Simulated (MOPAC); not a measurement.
**C2H3ClGaN: frequency calculation (part 1 of 2)**

The run: frequency calculation of C2H3ClGaN, SMILES [CH3][Ga]([Cl])[C]#N. Method and program: PM7, closed shell, dispersion built in (MOPAC 23.2.5).

The geometry was optimised with PM7.

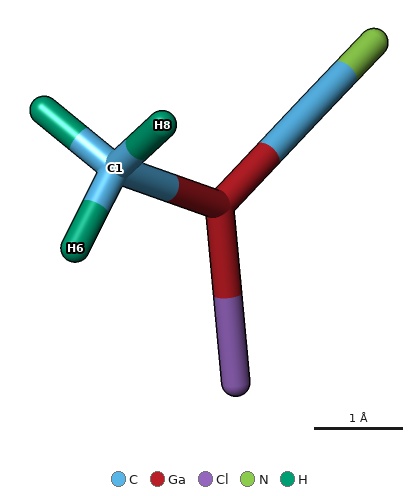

The input geometry (stick view, seen at a tilt; atoms are numbered from 1 in the order of the input). Sticks mark near contacts. Bond lengths as drawn: Cl–Ga 2.12 Å, C–Ga 1.92 to 1.95 Å, C–H 1.09 Å and C–N 1.15 Å.

Input file (run.mop):
```
PM7 FORCE THERMO(298,398,100) AUX(PRECISION=9) THREADS=1
C2H3ClGaN
[CH3][Ga]([Cl])[C]#N
C     -1.283481 +1    -0.421617 +1     0.293446 +1
Ga     0.599153 +1     0.083076 +1     0.270148 +1
Cl     1.726121 +1    -0.068501 +1     2.056772 +1
C      1.670927 +1     0.731839 +1    -1.178914 +1
N      2.322511 +1     1.123122 +1    -2.047312 +1
H     -1.599845 +1    -0.718106 +1     1.298369 +1
H     -1.475657 +1    -1.263712 +1    -0.376873 +1
H     -1.920614 +1     0.407814 +1    -0.024769 +1
```

Launched with:
```bash
mopac run.mop
```

The program's output:
```
MOPAC v23.2.5
PM7 CALCULATION RESULTS

 *  PM7        - The PM7 Hamiltonian to be used
 *  FORCE      - FORCE CALCULATION SPECIFIED
 *  THREADS=1  - MULTI-THREADING NOT USED
 *  AUX        - OUTPUT AUXILIARY INFORMATION
 *  THERMO     - THERMODYNAMIC QUANTITIES TO BE CALCULATED
PM7 FORCE THERMO(298,398,100) AUX(PRECISION=9) THREADS=1
 C2H3ClGaN
 [CH3][Ga]([Cl])[C]#N
   ATOM   CHEMICAL          X               Y               Z
  NUMBER   SYMBOL      (ANGSTROMS)     (ANGSTROMS)     (ANGSTROMS)

     1       C         -1.28348100  *  -0.42161700  *   0.29344600  *
     2      Ga          0.59915300  *   0.08307600  *   0.27014800  *
     3      Cl          1.72612100  *  -0.06850100  *   2.05677200  *
     4       C          1.67092700  *   0.73183900  *  -1.17891400  *
     5       N          2.32251100  *   1.12312200  *  -2.04731200  *
     6       H         -1.59984500  *  -0.71810600  *   1.29836900  *
     7       H         -1.47565700  *  -1.26371200  *  -0.37687300  *
     8       H         -1.92061400  *   0.40781400  *  -0.02476900  *

          CARTESIAN COORDINATES

    NO.       ATOM           X           Y           Z

     1         C         -1.2835     -0.4216      0.2934
     2        Ga          0.5992      0.0831      0.2701
     3        Cl          1.7261     -0.0685      2.0568
     4         C          1.6709      0.7318     -1.1789
     5         N          2.3225      1.1231     -2.0473
     6         H         -1.5998     -0.7181      1.2984
     7         H         -1.4757     -1.2637     -0.3769
     8         H         -1.9206      0.4078     -0.0248

           Empirical Formula: C2 H3 N Ga Cl  =     8 atoms

      MOLECULAR POINT GROUP   :   Cs

      RHF CALCULATION, NO. OF DOUBLY OCCUPIED LEVELS = 13

          HEAT OF FORMATION =      -6.875639 KCALS/MOLE

          CARTESIAN COORDINATE DERIVATIVES

   NUMBER  ATOM         X            Y            Z

     1       C      0.000021    -0.000100     0.000054
     2      Ga     -0.000108    -0.000247    -0.000640
     3      Cl     -0.001597     0.000300     0.000032
     4       C     -0.001133     0.001854     0.002204
     5       N      0.000570    -0.001428    -0.000809
     6       H      0.002955     0.000015     0.000241
     7       H      0.001419    -0.000487    -0.001051
     8       H     -0.002126     0.000095    -0.000030

 DIPOLE           X         Y         Z       TOTAL
 POINT-CHG.    -4.274    -0.034     0.000     4.274
 HYBRID         0.191     0.071     0.001     0.204
 SUM           -4.083     0.037     0.002     4.083

          GRADIENT NORM =   0.00569

          MOLECULAR WEIGHT =  146.24

          ROTATIONAL CONSTANTS IN CM(-1)

          A =    0.11246792   B =    0.07178462   C =    0.04417802

           PRINCIPAL MOMENTS OF INERTIA IN UNITS OF 10**(-40)*GRAM-CM**2

          A =      248.8954   B =      389.9547   C =      633.6352

          ORIENTATION OF MOLECULE IN FORCE CALCULATION

    NO.       ATOM         X         Y         Z

     1          C      -2.2780   -0.1015   -0.0001
     2         Ga      -0.3287   -0.1015   -0.0001
     3         Cl       0.6991    1.7501   -0.0001
     4          C       0.8917   -1.5779    0.0002
     5          N       1.6327   -2.4626    0.0004
     6          H      -2.6723    0.9188   -0.0382
     7          H      -2.6736   -0.5767    0.9016
     8          H      -2.6748   -0.6440   -0.8623

    FIRST DERIVATIVES WILL BE USED IN THE CALCULATION OF SECOND DERIVATIVES

          ESTIMATED TIME TO COMPLETE CALCULATION =        0.38 SECONDS

    FOR POINT-GROUP Cs   THERE ARE   2 UNIQUE SYMMETRY FUNCTIONS.

 STEP:   1 TIME =     0.01 SECS, INTEGRAL =      0.01 TIME LEFT: 172799.98
 STEP:   2 TIME =     0.02 SECS, INTEGRAL =      0.02 TIME LEFT: 172799.97
 STEP:   3 TIME =     0.01 SECS, INTEGRAL =      0.03 TIME LEFT: 172799.96
 STEP:   4 TIME =     0.01 SECS, INTEGRAL =      0.04 TIME LEFT: 172799.95
 STEP:   5 TIME =     0.01 SECS, INTEGRAL =      0.05 TIME LEFT: 172799.95
 STEP:   6 TIME =     0.01 SECS, INTEGRAL =      0.05 TIME LEFT: 172799.94
 STEP:   7 TIME =     0.01 SECS, INTEGRAL =      0.06 TIME LEFT: 172799.93
 STEP:   8 TIME =     0.01 SECS, INTEGRAL =      0.07 TIME LEFT: 172799.92
 STEP:   9 TIME =     0.02 SECS, INTEGRAL =      0.09 TIME LEFT: 172799.91
 STEP:  10 TIME =     0.01 SECS, INTEGRAL =      0.09 TIME LEFT: 172799.90
 STEP:  11 TIME =     0.01 SECS, INTEGRAL =      0.10 TIME LEFT: 172799.89
 STEP:  12 TIME =     0.01 SECS, INTEGRAL =      0.11 TIME LEFT: 172799.88
 STEP:  13 TIME =     0.01 SECS, INTEGRAL =      0.12 TIME LEFT: 172799.88
 STEP:  14 TIME =     0.01 SECS, INTEGRAL =      0.12 TIME LEFT: 172799.87
 STEP:  15 TIME =     0.01 SECS, INTEGRAL =      0.13 TIME LEFT: 172799.86
 STEP:  16 TIME =     0.01 SECS, INTEGRAL =      0.14 TIME LEFT: 172799.85
 STEP:  17 TIME =     0.01 SECS, INTEGRAL =      0.15 TIME LEFT: 172799.84
 STEP:  18 TIME =     0.01 SECS, INTEGRAL =      0.16 TIME LEFT: 172799.84
 STEP:  19 TIME =     0.01 SECS, INTEGRAL =      0.16 TIME LEFT: 172799.83
 STEP:  20 TIME =     0.01 SECS, INTEGRAL =      0.17 TIME LEFT: 172799.82
 STEP:  21 TIME =     0.01 SECS, INTEGRAL =      0.18 TIME LEFT: 172799.81
 STEP:  22                       INTEGRAL =      0.18 TIME LEFT: 172799.81
 STEP:  23                       INTEGRAL =      0.18 TIME LEFT: 172799.81
 STEP:  24                       INTEGRAL =      0.18 TIME LEFT: 172799.81

(To convert to Hartree/Bohr^2, multiply by (10^(-21) x N x a0^2)/(4.184 x 627.51) =  0.0642)

           FORCE MATRIX IN MILLIDYNES/ANGSTROM

                  C  1      Ga  2      Cl  3       C  4       N  5       H  6
 ------------------------------------------------------------------------------
     C    1   9.876299
    Ga    2   2.663994   7.646455
    Cl    3   0.150889   2.825981   3.058277
     C    4   0.172289   3.244910   0.188660  24.474950
     N    5   0.031223   0.515536   0.031225  21.124700  21.575698
     H    6   3.517749   0.453850   0.027140   0.022569   0.004755   4.122331
     H    7   3.514918   0.457803   0.018653   0.022848   0.006475   0.462440
     H    8   3.516415   0.456989   0.018698   0.022863   0.006652   0.462138

                  H  7       H  8
 ------------------------------
     H    7   4.122210
     H    8   0.465792   4.122210

          HEAT OF FORMATION =      -6.875639 KCALS/MOLE

          ZERO POINT ENERGY      27.674 KCAL/MOL

           NORMAL COORDINATE ANALYSIS (Total motion = 1 Angstrom)

   Root No.       1         2         3         4         5         6         7         8

                 1 A'      1 A"      2 A'      2 A"      3 A"      3 A'      4 A'      5 A'

                  99.1     118.5     170.0     310.3     385.1     409.8     453.9     562.8

           1   -0.0868    0.0000    0.0074   -0.0000   -0.0000   -0.0145   -0.1071    0.0983
           2    0.0080   -0.0000    0.1678   -0.0000   -0.0000    0.0281   -0.0035   -0.0173
           3   -0.0000   -0.1334    0.0000   -0.0028    0.0216    0.0000    0.0000    0.0001
           4   -0.0908   -0.0000    0.0039   -0.0000    0.0000   -0.0163   -0.0656    0.0263
           5    0.0005    0.0000   -0.0356    0.0000   -0.0000   -0.0032   -0.0860   -0.0852
           6   -0.0000    0.0763    0.0000    0.0046   -0.0459    0.0000    0.0000    0.0000
           7    0.1373    0.0001   -0.0447    0.0000   -0.0000   -0.0196    0.1211    0.0210
           8   -0.1232   -0.0000   -0.0065   -0.0000    0.0000   -0.0660    0.2159    0.0347
           9    0.0000   -0.0492   -0.0000   -0.0111    0.0114   -0.0000   -0.0000   -0.0000
          10    0.0257   -0.0000    0.0231   -0.0000    0.0000    0.3641    0.1119   -0.1418
          11    0.0949   -0.0000   -0.0159    0.0000    0.0001    0.3181   -0.0268    0.1818
          12   -0.0000    0.0052   -0.0000    0.0048    0.4501   -0.0000   -0.0000   -0.0000
          13    0.1754   -0.0001    0.0650   -0.0000    0.0000   -0.1658    0.0384   -0.1670
          14    0.2206   -0.0000    0.0192   -0.0000   -0.0000   -0.1248   -0.0960    0.1925
          15    0.0000   -0.1056   -0.0001    0.0054   -0.2172   -0.0000   -0.0000   -0.0001
          16   -0.0912   -0.0000    0.1215    0.0000   -0.0000    0.0394   -0.0444    0.1648
          17    0.0061   -0.0000    0.2124    0.0000   -0.0000    0.0524    0.0224    0.0135
          18   -0.0000   -0.2365    0.0001    0.3236    0.0734    0.0000    0.0000    0.0001
          19   -0.0830   -0.1082   -0.0430   -0.0353    0.0737   -0.0412   -0.1334    0.0584
          20    0.0020    0.0478    0.2006   -0.2711   -0.0158    0.0479    0.0159    0.0133
          21   -0.0009   -0.1574   -0.0063   -0.1736    0.0495   -0.0014   -0.0018    0.0016
          22   -0.0830    0.1082   -0.0430    0.0353   -0.0737   -0.0412   -0.1335    0.0583
          23    0.0020   -0.0479    0.2007    0.2711    0.0158    0.0479    0.0159    0.0133
          24    0.0009   -0.1574    0.0064   -0.1736    0.0495    0.0015    0.0019   -0.0014

   Root No.       9        10        11        12        13        14        15        16

                 6 A'      4 A"      7 A'      8 A'      5 A"      9 A'     10 A'      6 A"

                 722.2     850.4     869.2    1297.8    1300.5    1330.8    2414.9    2650.3

           1    0.2344   -0.0000   -0.0073    0.0448   -0.0000   -0.0524   -0.0002   -0.0000
           2   -0.0076    0.0002   -0.0600    0.0424   -0.0000    0.0272   -0.0004    0.0001
           3    0.0000    0.0679    0.0005    0.0000   -0.0436    0.0001   -0.0000   -0.0569
           4   -0.0583   -0.0000    0.0011    0.0003   -0.0000   -0.0008    0.0043   -0.0000
           5    0.0073    0.0000    0.0071   -0.0001    0.0000    0.0001   -0.0050    0.0000
           6   -0.0000   -0.0080    0.0000    0.0000   -0.0003    0.0000    0.0000   -0.0002
           7    0.0032    0.0001   -0.0002    0.0002    0.0000    0.0003    0.0001    0.0001
           8    0.0062   -0.0000   -0.0011    0.0001   -0.0000    0.0001   -0.0003   -0.0000
           9   -0.0000    0.0017   -0.0001    0.0000    0.0005   -0.0001    0.0000   -0.0000
          10    0.0186   -0.0001   -0.0021   -0.0003   -0.0000   -0.0004   -0.3513   -0.0000
          11   -0.0218   -0.0001   -0.0039    0.0003   -0.0000    0.0002    0.4201   -0.0000
          12    0.0000    0.0052   -0.0001   -0.0001   -0.0002    0.0001   -0.0001   -0.0001
          13    0.0196   -0.0002    0.0032   -0.0008   -0.0001   -0.0011    0.2796   -0.0001
          14   -0.0281   -0.0001    0.0001   -0.0001   -0.0000   -0.0003   -0.3338   -0.0001
          15    0.0000   -0.0018   -0.0002   -0.0001   -0.0002    0.0001    0.0000   -0.0001
          16    0.2336   -0.0005    0.4321   -0.0790    0.0001    0.2886    0.0023    0.0001
          17    0.0078   -0.0000    0.1292   -0.0201    0.0001    0.1326   -0.0034   -0.0000
          18    0.0000   -0.1368    0.0002    0.0007    0.4179    0.0001   -0.0000   -0.0263
          19    0.2012   -0.3726   -0.2182   -0.2332   -0.1229    0.2001    0.0012   -0.1781
          20    0.0060    0.0270    0.0884   -0.2420    0.2327   -0.2343    0.0006   -0.2198
          21    0.0086   -0.1090   -0.0229   -0.2640    0.0555   -0.0365   -0.0023    0.3604
          22    0.2013    0.3731   -0.2176   -0.2329    0.1233    0.2001    0.0012    0.1779
          23    0.0059   -0.0269    0.0883   -0.2426   -0.2319   -0.2344    0.0006    0.2200
          24   -0.0085   -0.1090    0.0235    0.2643    0.0549    0.0368    0.0023    0.3603

   Root No.      17        18

                11 A'     12 A'

                2655.7    2756.7

           1   -0.0010    0.0244
           2   -0.0501   -0.0016
           3   -0.0002    0.0001
           4   -0.0000    0.0007
           5   -0.0001   -0.0000
           6   -0.0000    0.0000
           7    0.0001   -0.0001
           8   -0.0000   -0.0001
           9    0.0001   -0.0003
          10   -0.0001   -0.0003
          11   -0.0000    0.0002
          12    0.0000    0.0002
          13   -0.0001    0.0002
          14   -0.0000   -0.0000
          15    0.0001    0.0003
          16   -0.1743   -0.1145
          17    0.4234    0.3182
          18   -0.0002   -0.0001
          19    0.0945   -0.1088
          20    0.0922   -0.1475
          21   -0.2073    0.2597
          22    0.0947   -0.1088
          23    0.0924   -0.1478
          24    0.2070   -0.2593

           MASS-WEIGHTED COORDINATE ANALYSIS (NORMAL COORDINATES)

   Root No.       1         2         3         4         5         6         7         8

                 1 A'      1 A"      2 A'      2 A"      3 A"      3 A'      4 A'      5 A'

                  99.1     118.5     170.0     310.3     385.1     409.8     453.9     562.8

           1   -0.1702    0.0000    0.0303   -0.0000   -0.0000   -0.0264   -0.1991    0.2240
           2    0.0157   -0.0001    0.6857   -0.0000   -0.0001    0.0511   -0.0065   -0.0394
           3   -0.0000   -0.4631    0.0002   -0.0173    0.0415    0.0001    0.0001    0.0002
           4   -0.4291   -0.0001    0.0382   -0.0000    0.0000   -0.0717   -0.2941    0.1444
           5    0.0021    0.0002   -0.3502    0.0001   -0.0000   -0.0139   -0.3854   -0.4676
           6   -0.0001    0.6381    0.0004    0.0669   -0.2119    0.0000    0.0001    0.0001
           7    0.4627    0.0003   -0.3135    0.0001   -0.0001   -0.0612    0.3870    0.0821
           8   -0.4149   -0.0001   -0.0458   -0.0000    0.0000   -0.2064    0.6895    0.1356
           9    0.0001   -0.2937   -0.0003   -0.1162    0.0374   -0.0000   -0.0001   -0.0001
          10    0.0504   -0.0001    0.0944   -0.0000    0.0000    0.6630    0.2081   -0.3230
          11    0.1860   -0.0000   -0.0648    0.0000    0.0001    0.5793   -0.0499    0.4142
          12   -0.0000    0.0182   -0.0001    0.0295    0.8622   -0.0001   -0.0000   -0.0001
          13    0.3715   -0.0002    0.2869   -0.0001    0.0001   -0.3260    0.0771   -0.4108
          14    0.4670   -0.0001    0.0845   -0.0001   -0.0000   -0.2454   -0.1928    0.4733
          15    0.0000   -0.3959   -0.0004    0.0354   -0.4493   -0.0000   -0.0000   -0.0002
          16   -0.0518   -0.0000    0.1438    0.0000   -0.0000    0.0208   -0.0239    0.1087
          17    0.0035   -0.0000    0.2514    0.0001   -0.0000    0.0276    0.0121    0.0089
          18   -0.0000   -0.2379    0.0001    0.5711    0.0408    0.0000    0.0000    0.0000
          19   -0.0471   -0.1088   -0.0509   -0.0623    0.0409   -0.0217   -0.0719    0.0385
          20    0.0011    0.0481    0.2374   -0.4785   -0.0088    0.0253    0.0086    0.0088
          21   -0.0005   -0.1583   -0.0075   -0.3064    0.0275   -0.0007   -0.0010    0.0011
          22   -0.0471    0.1089   -0.0509    0.0622   -0.0409   -0.0217   -0.0719    0.0385
          23    0.0011   -0.0482    0.2375    0.4784    0.0087    0.0253    0.0086    0.0088
          24    0.0005   -0.1583    0.0075   -0.3065    0.0275    0.0008    0.0010   -0.0010

   Root No.       9        10        11        12        13        14        15        16

                 6 A'      4 A"      7 A'      8 A'      5 A"      9 A'     10 A'      6 A"

                 722.2     850.4     869.2    1297.8    1300.5    1330.8    2414.9    2650.3
```

The MOPAC run behind this (8 atoms in its input) took 0.26 s of wall time on one thread of Arm Neoverse N1. The host was shared with other jobs, which can slow a run.
